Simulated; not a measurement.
## YSb: GW calculation

- system: YSb (F-43m, 2 atoms in the cell)
- method: DFT, HSE06, plane waves, PAW, no spin polarisation (unnamed code)

The structure was built on a prototype by a generator. Some settings of this run were made unusual or wrong on purpose. The geometry comes from this level: r2SCAN. Figures and captions count atoms from 1; the log counts them from 0 in places.

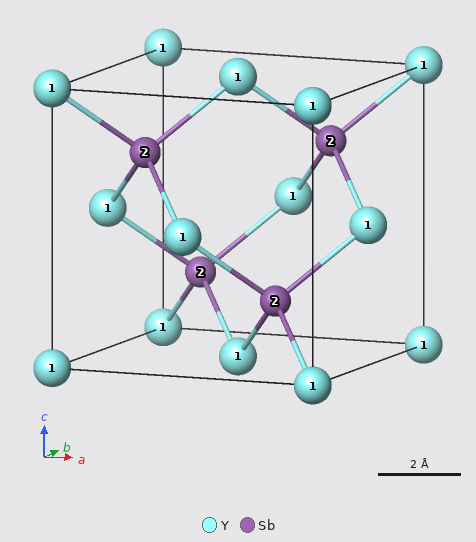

*The structure as given in the input (ball-and-stick view of the cell 4 times as large as that of the calculation, set on its symmetry axes, seen slightly off an axis; atoms are numbered from 1 in the order of the input).*

Near neighbours in the crystal (not all of them lie inside the picture): Y has 4 Sb at 3.00 Å; Sb has 4 Y at 3.00 Å.

**Input file**
```yaml
crystal:
  lattice:
    - [0.0, 3.4682596656, 3.4682596656]
    - [3.4682596656, 0.0, 3.4682596656]
    - [3.4682596656, 3.4682596656, 0.0]
  atoms:
    - { symbol: "Y", position: [0.0, 0.0, 0.0] }
    - { symbol: Sb, position: [0.25, 0.25, 0.25] }
kpoints:
  mp_grid: { grid: [2, 2, 2] }
hamiltonian:
  xc: hse06
scf:
  occupations: { method: fixed }
gw:
  n_empty_bands: 30
  ecut_chi: 10
  qp_bands: [v1, c1]
  qp_kpoints: band_edges
  screening: { model: contour_deformation }
```

Command:
```bash
dft run input.yaml --threads 4 --pin off --max-ram 3686MiB --backend cpu --events-out ev --progress --plain --runs-dir out
```

**What the program printed**
```
exact exchange: scf.exx.singularity resolves to wigner_seitz, which cuts the screened interaction at the faces of the exchange supercell's Wigner-Seitz cell, so that each pair interacts once, at the shortest of its separations (the periodic images that this leaves out come, for a point-like exchange hole, to about 0.017 eV on a filled level). The cut falls within the interaction's reach, and what an exchange supercell this small leaves in the energy, the band gaps and, where it is computed, the pressure is not bounded here. The exchange supercell (the smallest cell that an SCF of this deck is solved on times the 2×2×2 mesh of the exchange sum) has its nearest image at L = 9.81 Å, 2.04 times the interaction's range 1/ω = 4.81 Å. A denser mesh of the exchange sum (kpoints.mp_grid; where a k-mesh is refused, the cell repeated along its short axes), shrinks what is left. The k-mesh (kpoints.mp_grid) can leave an error of its own, as it does under a semilocal functional: two runs of this structure under PBE, one on that k-mesh and one on a denser one or on the cell repeated (per cell), show about how large it is in the energy; in a metal the hybrid's can be larger than they show. Converge the k-mesh under the hybrid itself. See scf.exx.q_mesh
Engine: dft, x86_64-unknown-linux-gnu
Pseudopotentials: kind: paw
Pseudopotential: Y, paw, valence charge 11, recommended cutoff 420 eV (normal), Y.paw
Pseudopotential: Sb, paw, valence charge 15, recommended cutoff 420 eV (normal), Sb.paw
Functional definition: HSE06
  parameter a = 0.25
  parameter omega = 0.11/bohr
  exchange = pbe_x - a*pbe_x_sr(omega) + a*exact_x_sr(omega)
  correlation = pbe_c
davidson cushion auto → on  (no smearing: the cushion is to keep the highest requested band from converging to the state above it; pin scf.eigensolver.cushion to override)
Crystal: 2 atoms, lattice volume = 83.438 Å³
Basis set: ecut = 420 eV, 1639 PW (Γ)
Bands: 17, of which v1, the nominal top of the filled ones, is band 13 counted from 1 (12 counted from 0)
Symmetry: 24 space group operations
Space group: F-43m (ITA 216), of the structure as read, at distance tolerance 4.4e-5 Å
k-points: 3 of 8
Non-local potential: Y, projectors of the file, l = 0: 3, l = 1: 2, l = 2: 2, l = 3: 1
Non-local potential: Sb, projectors of the file, l = 0: 2, l = 1: 2, l = 2: 2, l = 3: 2
PAW form: soft (Blöchl's): semilocal exchange-correlation on the pseudo side does not see the compensation charge
PAW frozen core: Y, regenerated for the run's functional, and the local potential with it (the file was generated under x = pbe(κ = 0.804, μ = 0.2195149727645171), c = pbe(β = 0.06672455060314922))
PAW frozen core: Sb, regenerated for the run's functional, and the local potential with it (the file was generated under x = pbe(κ = 0.804, μ = 0.2195149727645171), c = pbe(β = 0.06672455060314922))
PAW one-centre angular grid: Y, 590 points (default); XC on 64 Gauss nodes
PAW one-centre angular grid: Sb, 590 points (default); XC on 64 Gauss nodes
Initial density: superposition of atomic densities (neutral atoms: chi_scale 0, normalization atom), corrected by the library's trained network
Initial wavefunctions: pseudopotential atomic-orbital guess
Functional: x = pbe(κ = 0.804, μ = 0.2195149727645171), c = pbe(β = 0.06672455060314922), warm-up for x = pbe(κ = 0.804, μ = 0.2195149727645171) + 0.25 (exact − pbe) at short range (hse, ω = 0.20786987370883472 Å⁻¹), c = pbe(β = 0.06672455060314922); HSE06 as pw.x's `hse` composes it (authors' and Libxc's form: `xc: wpbeh`)
SCF iter   1: F=—  HF=-10334.086460 eV  |F-HF|=—  |Δ(HF+E_count)|=         —  Δρ=3.58e-3  dr2=2.15e-2  ethr=1.77e-3  ⟨swp⟩=6.3  Hψ=217  notcnv=0
preconditioner: auto → none  [insulator: Δε(μ)=1.466 eV  Ē_g=5.505 eV  n_scr=14 (ndim 8)  ℏωp=11.5 eV  f_vac=0.053]
SCF iter   2: F=—  HF=-10334.084133 eV  |F-HF|=—  |Δ(HF+E_count)|=   2.33e-3  Δρ=1.61e-3  dr2=2.48e-3  ethr=8.26e-5  ⟨swp⟩=3.7  Hψ=134  notcnv=0  defer=1
SCF iter   3: F=—  HF=-10334.084665 eV  |F-HF|=—  |Δ(HF+E_count)|=   5.33e-4  Δρ=7.33e-4  dr2=6.31e-4  ethr=9.55e-6  ⟨swp⟩=3.3  Hψ=146  notcnv=0
iter 4 solved again at ethr=8.54e-8 eV; its pass at ethr=2.43e-6 eV (dr2=2.22e-5 eV) is discarded
SCF iter   4: F=-10334.084828 eV  HF=-10334.084800 eV  |F-HF|=2.77e-5  |Δ(HF+E_count)|=   1.35e-4  Δρ=1.92e-4  dr2=2.28e-5  ethr=8.54e-8  ⟨swp⟩=3.0  Hψ=264  notcnv=0
SCF 1 stopped early in 4 iterations: F = -10334.084828 eV  dr2 = 2.28e-5
  greatest PAW one-centre occupation: 0.995 electrons in one spin orbital (limit 2), on the Sb atom at site 1 (counted from 0), in its partial waves of l = 2
Initial density: handed on by an earlier stage of this run
Initial wavefunctions: those handed on with the density
Functional: x = pbe(κ = 0.804, μ = 0.2195149727645171) + 0.25 (exact − pbe) at short range (hse, ω = 0.20786987370883472 Å⁻¹), c = pbe(β = 0.06672455060314922); HSE06 as pw.x's `hse` composes it (authors' and Libxc's form: `xc: wpbeh`)
Exchange kernel: α = 0.2500, screened, ω = 0.2079 Å⁻¹, Wigner–Seitz truncation, v(0) = 846.7942 eV·Å³, q-mesh 2×2×2, nearest image of the exchange supercell L = 9.81 Å, pair-density grid 18×18×18, without the augmentation charges, whose exchange is taken in its separable form by FFT convolution over the k-point mesh (sized by the pseudopotential files, 27×27×27 at the most), smooth part of the exact exchange by density-matrix convolution
Frozen-core exchange: fock
SCF iter   1: F=—  HF=-10341.126237 eV  |F-HF|=—  |Δ(HF+E_count)|=         —  Δρ=4.70e-3  dr2=4.47e-2  ethr=8.77e-7  ⟨swp⟩=8.3  Hψ=270  notcnv=0
preconditioner: auto → none  [insulator: Δε(μ)=2.200 eV  Ē_g=6.694 eV  n_scr=14 (ndim 8)  ℏωp=11.5 eV  f_vac=0.087]
SCF iter   2: F=—  HF=-10341.111628 eV  |F-HF|=—  |Δ(HF+E_count)|=   1.46e-2  Δρ=1.69e-3  dr2=2.68e-3  ethr=8.77e-7  ⟨swp⟩=5.7  Hψ=229  notcnv=0
SCF iter   3: F=—  HF=-10341.119373 eV  |F-HF|=—  |Δ(HF+E_count)|=   7.75e-3  Δρ=1.28e-3  dr2=1.07e-3  ethr=8.77e-7  ⟨swp⟩=4.7  Hψ=199  notcnv=0
SCF iter   4: F=—  HF=-10341.119167 eV  |F-HF|=—  |Δ(HF+E_count)|=   2.07e-4  Δρ=5.93e-4  dr2=1.73e-4  ethr=8.77e-7  ⟨swp⟩=4.0  Hψ=146  notcnv=0
SCF iter   5: F=—  HF=-10341.119159 eV  |F-HF|=—  |Δ(HF+E_count)|=   7.36e-6  Δρ=2.60e-5  dr2=4.27e-5  ethr=5.15e-7  ⟨swp⟩=2.7  Hψ=116  notcnv=0
SCF iter   6: F=—  HF=-10341.119584 eV  |F-HF|=—  |Δ(HF+E_count)|=   4.24e-4  Δρ=1.67e-4  dr2=6.43e-5  ethr=2.11e-9  ⟨swp⟩=6.7  Hψ=240  notcnv=0  defer=1
SCF iter   7: F=-10341.119560 eV  HF=-10341.119560 eV  |F-HF|=2.22e-8  |Δ(HF+E_count)|=   2.38e-5  Δρ=1.39e-5  dr2=7.50e-7  ethr=2.11e-9  ⟨swp⟩=5.3  Hψ=224  notcnv=0
SCF 2 stopped early in 7 iterations: F = -10341.119560 eV  dr2 = 7.50e-7
hybrid outer 1: dexx = +1.015e-2 eV, tail = 2.89e-5 eV
Exchange kernel: α = 0.2500, screened, ω = 0.2079 Å⁻¹, Wigner–Seitz truncation, v(0) = 846.7942 eV·Å³, q-mesh 2×2×2, nearest image of the exchange supercell L = 9.81 Å, pair-density grid 18×18×18, without the augmentation charges, whose exchange is taken in its separable form by FFT convolution over the k-point mesh (sized by the pseudopotential files, 27×27×27 at the most), smooth part of the exact exchange by density-matrix convolution
Frozen-core exchange: fock
SCF iter   1: F=—  HF=-10341.119524 eV  |F-HF|=—  |Δ(HF+E_count)|=         —  Δρ=5.89e-5  dr2=6.65e-6  ethr=5.56e-7  ⟨swp⟩=3.7  Hψ=127  notcnv=0
preconditioner: auto → none  [insulator: Δε(μ)=2.148 eV  Ē_g=6.572 eV  n_scr=14 (ndim 8)  ℏωp=11.5 eV  f_vac=0.091]
iter 2 solved again at ethr=2.31e-10 eV; its pass at ethr=2.29e-8 eV (dr2=6.02e-8 eV) is discarded
SCF iter   2: F=—  HF=-10341.119522 eV  |F-HF|=—  |Δ(HF+E_count)|=   2.25e-6  Δρ=1.68e-5  dr2=1.61e-7  ethr=2.31e-10  ⟨swp⟩=3.0  Hψ=279  notcnv=0
SCF iter   3: F=-10341.119522 eV  HF=-10341.119522 eV  |F-HF|=5.67e-8  |Δ(HF+E_count)|=   5.45e-7  Δρ=6.30e-6  dr2=7.14e-8  ethr=2.18e-10  ⟨swp⟩=5.0  Hψ=165  notcnv=0  defer=1
SCF 3 converged in 3 iterations: F = -10341.119522 eV  dr2 = 7.14e-8
```

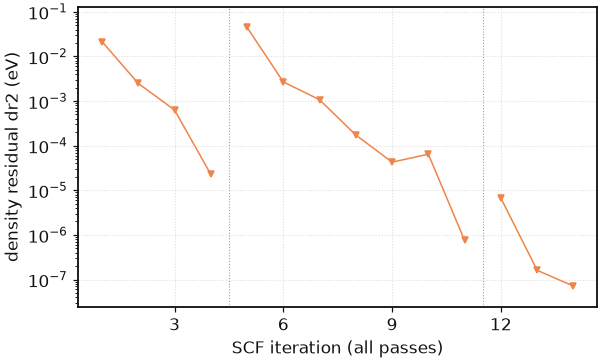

*Convergence of the self-consistent field: density residual dr2 against the SCF iteration. The run starts with a semilocal functional; after that each stretch between dotted lines is one SCF of the hybrid functional between two exact rebuilds of the exchange operator by the outer loop. Early passes are stopped at a loose threshold.*

The passes take 4, 7 and 3 iterations.

```
hybrid outer 2: dexx = +7.768e-7 eV, tail = 1.53e-7 eV, Δε = 1.93e-3 eV (about 2.36e-4 eV left of the loop's levels)
NSCF: frozen V_eff on 3 k-points
Exchange-term sweep: 0 of 3 (spin, k) points
Exchange-term sweep: 1 of 3 (spin, k) points
Exchange-term sweep: 2 of 3 (spin, k) points
Exchange-term sweep: 3 of 3 (spin, k) points
G₀W₀ screening: q 1/3
G₀W₀ screening: q 2/3
G₀W₀ screening: q 3/3
G₀W₀ self-energy: k 1/3
G₀W₀ self-energy: k 2/3
G₀W₀ self-energy: k 3/3
NSCF: frozen V_eff on 1 k-points
NSCF: frozen V_eff on 1 k-points
hybrid SCF converged: 2 outer / 10 inner (+4 warm-up), last move |dexx| = 7.77e-7 eV, tail = 1.53e-7 eV
Stability not checked: this state was not tested for a lower state beside it, because the functional holds exact exchange (a hybrid, or Hartree-Fock), whose exchange loop this test does not read (fock_operator; see scf.lower_state_search)
Free energy (F): -10341.119522 eV
Frozen-core exchange: fock
Harris-Foulkes:  -10341.119522 eV  (|F-HF|=5.67e-8)
Internal energy: -10341.119522 eV  (E = F + TS)
E sigma→0 (E₀):  -10341.119522 eV
Fermi energy:    4.786218 eV
--- Per-component energies (eV) ---
  E_band       = -415.031803
  E_kinetic    = 512.048470
  E_local      = -2801.437229  (includes V_loc(G=0)·N_el)
  E_nonlocal   = 412.675718
  E_hartree    = 1179.163191
  E_xc         = -249.601466
  E_vxc        = -235.463431  (∫ρ·V_xc dr)
  E_exx        = -67.625750  (= α·E_x^exact, valence–valence)
  E_paw        = -7404.723854  (= ΣΔE_a)
  E_vpaw       = -525.923157  (= ΣTr[D̂ρ^β])
  E_aug_tail   = 0.000001  (compensation charges beyond the density's cutoff)
  E_ewald      = -1921.263319
  E_core_change = -0.355284  (= ΣΔE_core)
  E_smearing   = -0.000000  (= −TS)
  E_closure    = -0.000000  (closes the sum)
  Σ components = -10341.119522   (vs F -10341.119522, Δ=1.82e-12)
--- Band table (eV) ---
  k-point 0: bands = ["-40.4754", "-23.7763", "-23.7763", "-23.7763", "-23.7511", "-23.7511", "-19.0868", "-19.0868", "-19.0868", "-3.8292", "4.2986", "4.2986", "4.2986", "8.4374", "8.5423"]
  k-point 1: bands = ["-40.4751", "-23.7740", "-23.7740", "-23.7662", "-23.7511", "-23.7511", "-19.1533", "-19.1006", "-19.1006", "-3.2073", "3.0187", "4.5458", "4.5458", "8.4643", "8.7803"]
  k-point 2: bands = ["-40.4750", "-23.7714", "-23.7714", "-23.7658", "-23.7522", "-23.7504", "-19.1489", "-19.1190", "-19.1190", "-2.9934", "2.8759", "4.7862", "4.7862", "6.9328", "8.3195"]
  guard bands above this table: 2 of the run's 17 bands. The solve was not asked for them (output.publish_guard_bands: true or output.eigenvalues: true publishes all)
--- G₀W₀: contour deformation, 6 samples at zero and on the imaginary axis and 1 off it, 8 q-points, 30 empty bands' worth ---
  eigenvalues of the whole cell's RPA ε∞ on this k-mesh (on a slab, of 1 + 4πα/V) = 7.3537, 7.3537, 7.3537; static W/v taken at q = 0 is 0.135986
  bands read: the sum over 43 bands ends inside a degenerate multiplet in 1 slot, whose members it reads at an even weight; the widest, k=0: bands 42 to 44 (counted from 1) at 2/3 each
  gw.qp_kpoints: band_edges: 3 of 3 stored k-points solved, in 1 pass; an edge of the gap read off the rows below is read off those points alone
    ik  band        ε_KS         Σx   Σc(E_QP)       V_xc       Z   E_QP_lin       E_QP  E_QP is
     0    13      4.2986   -14.6016     2.1795   -12.8662  0.7690     4.7389     4.7427  root
     0    14      8.4374    -4.7478    -3.6968    -8.5740  0.7861     8.5671     8.5667  root
     1    13      4.5458   -14.5835     2.1615   -12.8699  0.7744     4.9901     4.9937  root
     1    14      8.4643    -6.8023    -3.8585   -11.2827  0.7635     9.1002     9.0862  root
     2    13      4.7862   -14.7451     2.3257   -12.8199  0.7805     5.1840     5.1868  root
     2    14      6.9328    -4.7495    -3.5225    -8.4765  0.7831     7.1380     7.1373  root
```

**What the run reported**

| quantity | value |
| --- | --- |
| outcome | converged |
| space group (tolerance 0.01 Å) | F-43m (216) |
| electrons treated | 26 |
| free energy | −10341.1195 eV |
| Fermi energy | 4.786 eV |
| gap on the k-point mesh | 2.15 eV |
| quasiparticle gap on the mesh | 1.95 eV |
| hardware | 4 threads of an x86-64 CPU, shared host |
| wall time | 18 s (CPU time 46 s) |
| peak memory | 0.54 GiB |

Some settings of this run were drawn to be unusual or wrong. It converged; results that depend on the unusual settings are not reference values. The GW levels are not extrapolated in basis or mesh. Warnings of the run: the mesh for exact exchange is coarse.
